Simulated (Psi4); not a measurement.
**AlBH₄F (charge −1): interaction calculation (part 1 of 2)**

- system: AlBH₄F, charge −1, SMILES [B]F.[AlH4-]
- method: TPSS/3-21G, RKS, dispersion D4 (Psi4 1.11)

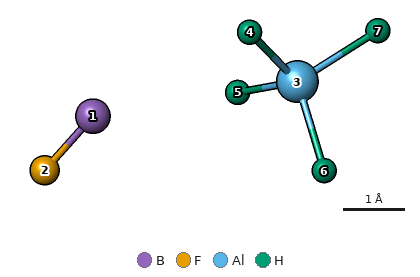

*The input geometry (ball-and-stick view, seen at a tilt; atoms are numbered from 1 in the order of the input). Sticks mark near contacts.*

Bond lengths as drawn: Al–H 1.63 Å and B–F 1.24 Å.

The input (input.in):
```
memory 1.6 GB

molecule dimer {
  0 1
  B      0.000000     0.000000    -0.622200
  F      0.000000     0.000000     0.622200
  --
  -1 1
  Al     2.761150     0.196820    -3.934350
  H      2.487020     1.746740    -4.348500
  H      1.676450    -0.261690    -2.810930
  H      4.264810     0.052940    -3.328470
  H      2.611030    -0.749510    -5.249540
  symmetry c1
  no_reorient
  no_com
}


result, w = energy('tpss-d4/3-21G', bsse_type='nocp', return_wfn=True)
```

Run on 1 thread of Intel Xeon @ 2.50GHz (Skylake/Cascade Lake), 176 GiB of memory available, shared host.

Command:
```bash
psi4 -i input.in -o input.out -n 1
```

Log:
```
Psi4 1.11 release

  //>>>>>>>>>>>>>>>>>>>>>>>>>>>>>>>>>>>//
  //   ManyBody Setup: N-Body Levels 2 //
  //<<<<<<<<<<<<<<<<<<<<<<<<<<<<<<<<<<<//

    Model chemistry "(auto)" (§A):          3
        Number of 1-body computations:      2 (nocp: 2, cp: 0, vmfc_compute: 0)
        Number of 2-body computations:      1 (nocp: 1, cp: 0, vmfc_compute: 0)

    -----------------------------------------------------------------------
                               Psi4 1.11 release

    h
    h
    h

    -----------------------------------------------------------------------

    Memory:     1.5 GiB
    Threads:    1
                ecpint, einsums, f̶o̶r̶t̶e̶, gauxc, gcp, g̶d̶m̶a̶, geometric, g̶p̶u̶_̶d̶f̶c̶c̶,
                i̶n̶t̶e̶g̶r̶a̶t̶o̶r̶x̶x̶, i̶p̶i̶, libefp, m̶d̶i̶, m̶p̶2̶d̶, m̶r̶c̶c̶, ooo,
                o̶p̶e̶n̶f̶e̶r̶m̶i̶o̶n̶p̶s̶i̶4̶, pcmsolver, p̶s̶i̶4̶f̶o̶c̶k̶c̶i̶, p̶s̶i̶x̶a̶s̶,
                p̶y̶e̶i̶n̶s̶u̶m̶s̶, r̶e̶s̶p̶, s̶i̶m̶i̶n̶t̶, s̶n̶s̶m̶p̶2̶,
                v̶2̶r̶d̶m̶_̶c̶a̶s̶s̶c̶f̶

   => Loading Basis Set <=

    Name: 3-21G
    Role: ORBITAL
    Keyword: BASIS

   => TPSS-D4(BJ,EEQ)ATM: Empirical Dispersion <=

        a1 =       0.428223
        a2 =       4.542571
       alp =      16.000000
        s6 =       1.000000
        s8 =       1.765964
        s9 =       1.000000
        ga =       3.000000
        gc =       2.000000
        wf =       6.000000

         ---------------------------------------------------------
                                   SCF
                              RKS Reference
                        1 Threads,   1525 MiB Core
         ---------------------------------------------------------

  ==> Geometry <==

    Molecular point group: c1
    Full point group: C_inf_v

    Geometry (in Bohr), charge = 0, multiplicity = 1:

       Center              X                  Y                   Z               Mass
    ------------   -----------------  -----------------  -----------------  -----------------
         B            0.000000000000     0.000000000000    -1.175787595260    11.009305360000
         F            0.000000000000     0.000000000000     1.175787595260    18.998403162730

  Running in c1 symmetry.

  Rotational constants: A = ************  B =      1.45112  C =      1.45112 [cm^-1]
  Rotational constants: A = ************  B =  43503.51546  C =  43503.51546 [MHz]
  Nuclear repulsion =   19.136109354025397

  Charge       = 0
  Multiplicity = 1
  Electrons    = 14
  Nalpha       = 7
  Nbeta        = 7

  ==> Algorithm <==

  SCF Algorithm Type is DF.
  DIIS enabled.
  MOM disabled.
  Fractional occupation disabled.
  Guess Type is SAD.
  Energy threshold   = 1.00e-06
  Density threshold  = 1.00e-06
  Integral threshold = 1.00e-12

  ==> Primary Basis <==

  Basis Set: 3-21G
    Blend: 3-21G
    Number of shells: 10
    Number of basis functions: 18
    Number of Cartesian functions: 18
    Spherical Harmonics?: false
    Max angular momentum: 1

  ==> DFT Potential <==

   => LibXC <=

    Version 7.1.2

   => Composite Functional: TPSS-D4BJEEQATM <=

    TPSS Meta-GGA XC Functional

    Deriv               =              1
    GGA                 =           TRUE
    Meta                =           TRUE

    Exchange Hybrid     =          FALSE
    MP2 Hybrid          =          FALSE

   => Exchange Functionals <=

    1.0000   XC_MGGA_X_TPSS

   => Correlation Functionals <=

    1.0000   XC_MGGA_C_TPSS

   => LibXC Density Thresholds  <==

    XC_MGGA_C_TPSS:  1.00E-15
    XC_MGGA_X_TPSS:  1.00E-15

   => Molecular Quadrature <=

    Radial Scheme          =       TREUTLER
    Pruning Scheme         =           NONE
    Nuclear Scheme         =       TREUTLER

    Blocking Scheme        =         OCTREE
    BS radius alpha        =              1
    Pruning alpha          =              1
    Radial Points          =             75
    Spherical Points       =            302
    Total Points           =          42952
    Total Blocks           =            382
    Max Points             =            256
    Max Functions          =             18
    Weights Tolerance      =       1.00E-15

   => Loading Basis Set <=

    Name: (3-21G AUX)
    Role: JKFIT
    Keyword: DF_BASIS_SCF

  ==> Integral Setup <==

  DFHelper Memory: AOs need 0.001 GiB; user supplied 1.066 GiB.
  SCF_SUBTYPE=INCORE selected. In-core MEM_DF algorithm will be used.
  Using in-core AOs.

  ==> MemDFJK: Density-Fitted J/K Matrices <==

    J tasked:                   Yes
    K tasked:                    No
    wK tasked:                   No
    Memory [MiB]:              1091
    Algorithm:                 Core
    Schwarz Cutoff:           1E-12
    Mask sparsity (%):       0.0000
    Fitting Condition:        1E-10

   => Auxiliary Basis Set <=

  Basis Set: (3-21G AUX)
    Blend: DEF2-UNIVERSAL-JKFIT
    Number of shells: 50
    Number of basis functions: 182
    Number of Cartesian functions: 182
    Spherical Harmonics?: false
    Max angular momentum: 4

  Cached 100.0% of DFT collocation blocks in 0.052 [GiB].

  Minimum eigenvalue in the overlap matrix is 1.0977938186E-01.
  Reciprocal condition number of the overlap matrix is 3.9527709642E-02.
    Using symmetric orthogonalization.

  ==> Pre-Iterations <==

  SCF Guess: Superposition of Atomic Densities via on-the-fly atomic UHF (no occupation information).

   -------------------------
    Irrep   Nso     Nmo
   -------------------------
     A         18      18
   -------------------------
    Total      18      18
   -------------------------

  ==> Iterations <==

                           Total Energy        Delta E     RMS |[F,P]|

   @DF-RKS iter SAD:  -123.66249528016736   -1.23662e+02   0.00000e+00
   @DF-RKS iter   1:  -123.97557414912099   -3.13079e-01   8.66508e-03 DIIS/ADIIS
   @DF-RKS iter   2:  -123.98237300216059   -6.79885e-03   6.15154e-03 DIIS/ADIIS
   @DF-RKS iter   3:  -123.98443940750806   -2.06641e-03   3.06548e-03 DIIS/ADIIS
   @DF-RKS iter   4:  -123.98556630742019   -1.12690e-03   1.14986e-04 DIIS/ADIIS
   @DF-RKS iter   5:  -123.98556815944575   -1.85203e-06   1.91912e-06 DIIS
   @DF-RKS iter   6:  -123.98556816001171   -5.65961e-10   4.17943e-07 DIIS
  Energy and wave function converged.

  ==> Post-Iterations <==

   Electrons on quadrature grid:
      Ntotal   =   13.9999994919 ; deviation = -5.081e-07

    Orbital Energies [Eh]
    ---------------------

    Doubly Occupied:

       1A    -24.405389     2A     -6.655745     3A     -1.239201
       4A     -0.548462     5A     -0.469965     6A     -0.469965
       7A     -0.241106

    Virtual:

       8A     -0.051928     9A     -0.051928    10A      0.150768
      11A      0.414609    12A      0.414609    13A      0.544850
      14A      0.705563    15A      1.743427    16A      1.743427
      17A      1.908786    18A      3.431160

    Final Occupation by Irrep:
              A
    DOCC [     7 ]
    NA   [     7 ]
    NB   [     7 ]

  @DF-RKS Final Energy:  -123.98556816001171

   => Energetics <=

    Nuclear Repulsion Energy =             19.1361093540253968
    One-Electron Energy =                -208.3230658822856469
    Two-Electron Energy =                  79.6098270981808014
    DFT Exchange-Correlation Energy =     -14.4079180154163957
    Empirical Dispersion Energy =          -0.0005207145158513
    VV10 Nonlocal Energy =                  0.0000000000000000
    Total Energy =                       -123.9855681600117094

Computation Completed

Properties will be evaluated at   0.000000,   0.000000,   0.000000 [a0]

Properties computed using the SCF density matrix

 Multipole Moments:

 ------------------------------------------------------------------------------------
     Multipole            Electronic (a.u.)      Nuclear  (a.u.)        Total (a.u.)
 ------------------------------------------------------------------------------------

 L = 1.  Multiply by 2.5417464519 to convert [e a0] to [Debye]
 Dipole X            :          0.0000000            0.0000000            0.0000000
 Dipole Y            :          0.0000000            0.0000000            0.0000000
 Dipole Z            :         -4.1699264            4.7031504            0.5332240
 Magnitude           :                                                    0.5332240

 ------------------------------------------------------------------------------------

	total time  =          3 seconds =       0.05 minutes

    Psi4 run time: 0:00:02.89

    -----------------------------------------------------------------------
                               Psi4 1.11 release

    h
    h
    h

    -----------------------------------------------------------------------

    Memory:     1.5 GiB
    Threads:    1
                ecpint, einsums, f̶o̶r̶t̶e̶, gauxc, gcp, g̶d̶m̶a̶, geometric, g̶p̶u̶_̶d̶f̶c̶c̶,
                i̶n̶t̶e̶g̶r̶a̶t̶o̶r̶x̶x̶, i̶p̶i̶, libefp, m̶d̶i̶, m̶p̶2̶d̶, m̶r̶c̶c̶, ooo,
                o̶p̶e̶n̶f̶e̶r̶m̶i̶o̶n̶p̶s̶i̶4̶, pcmsolver, p̶s̶i̶4̶f̶o̶c̶k̶c̶i̶, p̶s̶i̶x̶a̶s̶,
                p̶y̶e̶i̶n̶s̶u̶m̶s̶, r̶e̶s̶p̶, s̶i̶m̶i̶n̶t̶, s̶n̶s̶m̶p̶2̶,
                v̶2̶r̶d̶m̶_̶c̶a̶s̶s̶c̶f̶

  ==> Geometry <==

    Molecular point group: c1
    Full point group: C1

    Geometry (in Bohr), charge = -1, multiplicity = 1:

       Center              X                  Y                   Z               Mass
    ------------   -----------------  -----------------  -----------------  -----------------
         AL           5.217817291308     0.371935896013    -7.434843981695    26.981538530000
         H            4.699786668536     3.300860212382    -8.217474056553     1.007825032230
         H            3.168031363024    -0.494522429771    -5.311887857833     1.007825032230
         H            8.059322877114     0.100042101082    -6.289896716803     1.007825032230
         H            4.934131605354    -1.416368628292    -9.920192884636     1.007825032230

  Running in c1 symmetry.

  Rotational constants: A =      2.36731  B =      0.02326  C =      0.02326 [cm^-1]
  Rotational constants: A =  70970.15149  B =    697.28925  C =    697.28107 [MHz]
  Nuclear repulsion =   18.102874803002887

  Charge       = -1
  Multiplicity = 1
  Electrons    = 18
  Nalpha       = 9
  Nbeta        = 9

  ==> Primary Basis <==

  Basis Set: 3-21G
    Blend: 3-21G
    Number of shells: 15
    Number of basis functions: 21
    Number of Cartesian functions: 21
    Spherical Harmonics?: false
    Max angular momentum: 1

   => Molecular Quadrature <=

    Radial Scheme          =       TREUTLER
    Pruning Scheme         =           NONE
    Nuclear Scheme         =       TREUTLER
```

The Psi4 run behind this (7 atoms in its input) took 22 s (wall time) on one thread of Intel Xeon Platinum 8259CL (Skylake/Cascade Lake). The machine was shared with other jobs, which can slow a run.
